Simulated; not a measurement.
## A series of single points on TaO$_{2}$

System: TaO$_{2}$ (slab, 3 atoms in the cell).
Method: DFT PBE+D3(BJ), scalar-relativistic, plane waves, PAW, PAW set soft_1, no spin polarisation.

The 7 runs differ only in the geometry, by a strain of the cell at fixed fractional positions. Against run 4, the strain is εxx = η and εyy = η.

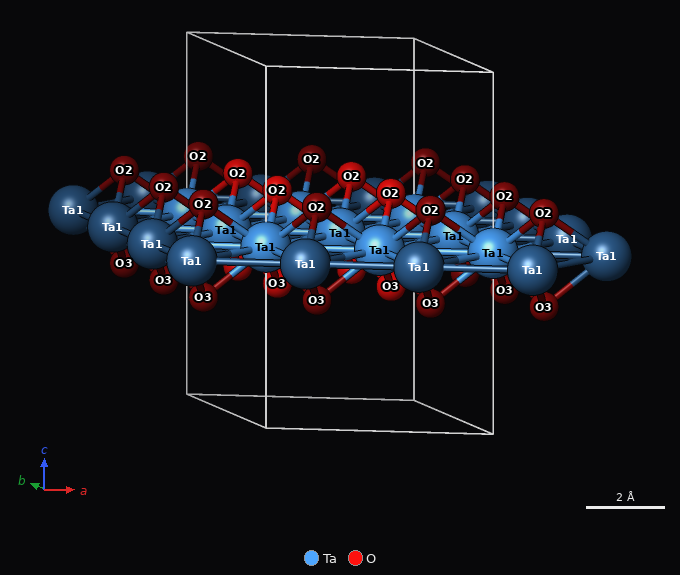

Figure 1. The structure of run 4 (ball-and-stick view of the 2 × 2 repeat of the cell, with the vacuum cut short, seen slightly off an axis; neighbours outside the cell are drawn fainter; atoms are numbered from 1 in the order of the input). An atom can appear more than once, as a periodic image.

## Input of run 4
```yaml
crystal:
  lattice:
    - [2.966, 0.0, 0.0]
    - [-1.483, 2.5686313476, 0.0]
    - [0.0, 0.0, 32.0]
  atoms:
    - { symbol: Ta, position: [0.0, 0.0, 0.5] }
    - { symbol: O, position: [0.3333333333, 0.6666666667, 0.537921875] }
    - { symbol: O, position: [0.3333333333, 0.6666666667, 0.462078125] }
  periodic: [true, true, false]
basis:
  ecutwfc: 420
kpoints:
  mp_grid: { grid: [18, 18, 1] }
hamiltonian:
  xc: pbe
  pseudopotentials: { kind: paw, paw: { folder: soft_1 } }
  dispersion: d3bj
scf:
  occupations: { method: gaussian, width: 0.1 }
output:
  forces: true
  stress: true
  eigenvalues: true
```

Command:
```bash
dft run input.yaml --threads 1 --pin off --max-ram 3072MiB --backend cpu --events-out ev --progress --plain --runs-dir out
```

Lattice vectors (Å) and fractional positions of run 4:
```
   2.966000    0.000000    0.000000
  -1.483000    2.568631    0.000000
   0.000000    0.000000   32.000000
Ta  0.000000  0.000000  0.500000
O   0.333333  0.666667  0.537922
O   0.333333  0.666667  0.462078
```

Run 2 differs from it as follows:
```diff
-    - [2.966, 0.0, 0.0]
-    - [-1.483, 2.5686313476, 0.0]
+    - [2.847, 0.0, 0.0]
+    - [-1.4235, 2.4655743246, 0.0]
```

## Results, with one run withheld

| run | strain parameter η (%) | free energy per atom, from the lowest run given (meV) |
| --- | --- | --- |
| 1 | −6.0013 | 181.99 |
| 2 | −4.0121 | ? |
| 3 | −2.0229 | 12.76 |
| 4 | 0.0000 | 0.00 |
| 5 | 1.9892 | 26.88 |
| 6 | 3.9784 | 87.52 |
| 7 | 6.0013 | 178.86 |

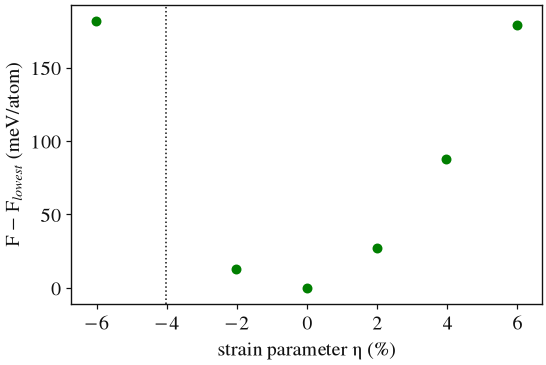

Figure 2. Free energy per atom of the runs given; the dotted line marks run 2.

What should run 2 give?

A cubic polynomial in the coordinate, fitted to the 6 runs given, misses them by at most 0.26 meV per atom. With x = η − 0.6574, it reads F = 4.5677 + 10.531 x + 4.7762 x² − 0.12106 x³ (meV per atom). At run 2 it gives 71.86 meV per atom, and the run itself gives 71.06. The fit has its minimum at η = −0.4023 %. The miss comes from the order of the polynomial or from scatter in that run; these data can't tell which.

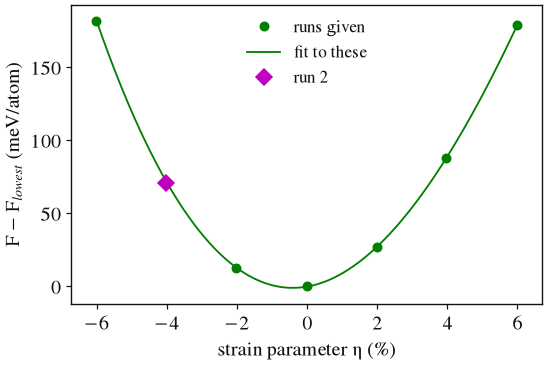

Figure 3. The fit and the withheld run.

## Output, shortened to warnings, some set-up lines, iterations and results (run 2)
```
Basis set: ecut = 420 eV, 4379 PW (Γ), exchange–correlation on 40×40×432 points (8 copies of the dense FFT grid, shifted against one another)
Symmetry: 12 space group operations
k-points: 37 of 324 (time reversal used)
Initial density: superposition of atomic densities (neutral atoms: chi_scale 0, normalization atom)
[...]
SCF iter   1: F=—  HF=-11072.922560 eV  |F-HF|=—  |Δ(HF+E_count)|=         —  Δρ=6.80e-2  dr2=1.09e1  ethr=3.10e-3  ⟨swp⟩=13.2  Hψ=5516  notcnv=0
SCF iter   2: F=—  HF=-11070.423695 eV  |F-HF|=—  |Δ(HF+E_count)|=    2.50e0  Δρ=2.64e-2  dr2=1.81e0  ethr=3.10e-3  ⟨swp⟩=5.1  Hψ=2350  notcnv=0  defer=6
SCF iter   3: F=—  HF=-11070.360722 eV  |F-HF|=—  |Δ(HF+E_count)|=   6.30e-2  Δρ=1.48e-2  dr2=5.58e-1  ethr=3.10e-3  ⟨swp⟩=4.1  Hψ=1826  notcnv=0  defer=6
SCF iter   4: F=—  HF=-11070.267723 eV  |F-HF|=—  |Δ(HF+E_count)|=   9.30e-2  Δρ=3.08e-3  dr2=2.11e-2  ethr=2.23e-3  ⟨swp⟩=3.5  Hψ=1351  notcnv=0  defer=6
SCF iter   5: F=—  HF=-11070.270225 eV  |F-HF|=—  |Δ(HF+E_count)|=   2.50e-3  Δρ=1.60e-3  dr2=2.85e-3  ethr=8.45e-5  ⟨swp⟩=3.9  Hψ=1808  notcnv=0  defer=8
SCF iter   6: F=—  HF=-11070.273583 eV  |F-HF|=—  |Δ(HF+E_count)|=   3.36e-3  Δρ=7.13e-4  dr2=4.73e-4  ethr=1.14e-5  ⟨swp⟩=3.2  Hψ=1242  notcnv=0  defer=8
SCF iter   7: F=—  HF=-11070.274963 eV  |F-HF|=—  |Δ(HF+E_count)|=   1.38e-3  Δρ=1.48e-4  dr2=3.26e-5  ethr=1.89e-6  ⟨swp⟩=3.8  Hψ=1501  notcnv=0  defer=8
SCF iter   8: F=—  HF=-11070.275074 eV  |F-HF|=—  |Δ(HF+E_count)|=   1.11e-4  Δρ=2.81e-5  dr2=7.69e-7  ethr=1.30e-7  ⟨swp⟩=3.2  Hψ=1259  notcnv=0  defer=8
SCF iter   9: F=-11070.275082 eV  HF=-11070.275081 eV  |F-HF|=7.49e-7  |Δ(HF+E_count)|=   7.31e-6  Δρ=7.57e-6  dr2=7.36e-8  ethr=4.00e-10  ⟨swp⟩=18.4  Hψ=5885  notcnv=0
SCF 1 converged in 9 iterations: F = -11070.275082 eV  dr2 = 7.36e-8
SCF converged after 9 iterations
Free energy (F): -11070.275082 eV
Harris-Foulkes:  -11070.275081 eV  (|F-HF|=7.49e-7)
Internal energy: -11070.260271 eV  (E = F + TS)
E sigma→0 (E₀):  -11070.267677 eV
Entropy (-TS):   -0.014810 eV (-4.937 meV/atom)
Fermi energy:    -7.001979 eV
--- Per-component energies (eV) ---
  E_band       = -647.818420
  E_kinetic    = 734.022993
  E_local      = -56724.118309  (includes V_loc(G=0)·N_el)
  E_nonlocal   = 94.875050
  E_hartree    = 27927.476356
  E_xc         = -465.545625
  E_vxc        = -417.774494  (∫ρ·V_xc dr)
  E_paw        = -8630.349820  (= ΣΔE_a)
  E_vpaw       = -189.766365  (= ΣTr[D̂ρ^β])
  E_aug_tail   = 0.001642  (compensation charges beyond the density's cutoff)
  E_ewald      = 25993.840354
  E_disp       = -0.462912  (pairwise vdW)
  E_smearing   = -0.014810  (= −TS)
  E_closure    = 0.000000  (closes the sum)
  Σ components = -11070.275082   (vs F -11070.275082, Δ=0.00e0)
--- Forces (eV/Å), atoms counted from 1 ---
  atom   1  Ta     0.00000000    -0.00000000     0.00000000
  atom   2  O      0.00000000    -0.00000000     0.15827405
  atom   3  O      0.00000000    -0.00000000    -0.15827405
  max |Σ_I F_I| component: 2.96e-16 eV/Å
--- 2D stress c σ (N/m, compression-positive) ---
       13.764050       0.000000       0.000000
        0.000000      13.764050       0.000000
        0.000000       0.000000       0.000000
  P = ½ c Tr σ = 13.7640 N/m
```

Notes: Spin–orbit coupling is left out, which matters for Ta. The cell holds an odd number of electrons but the run has no spin polarisation, so a band is left half filled.

Time and hardware: 7 timed runs behind this (PBE+D3(BJ) single point; inputs of 3 atoms) needed 12 to 14 s of wall time each (median 13 s), on one thread of Arm Neoverse V2. The hosts were shared, so the times are rough. The program was a development build.
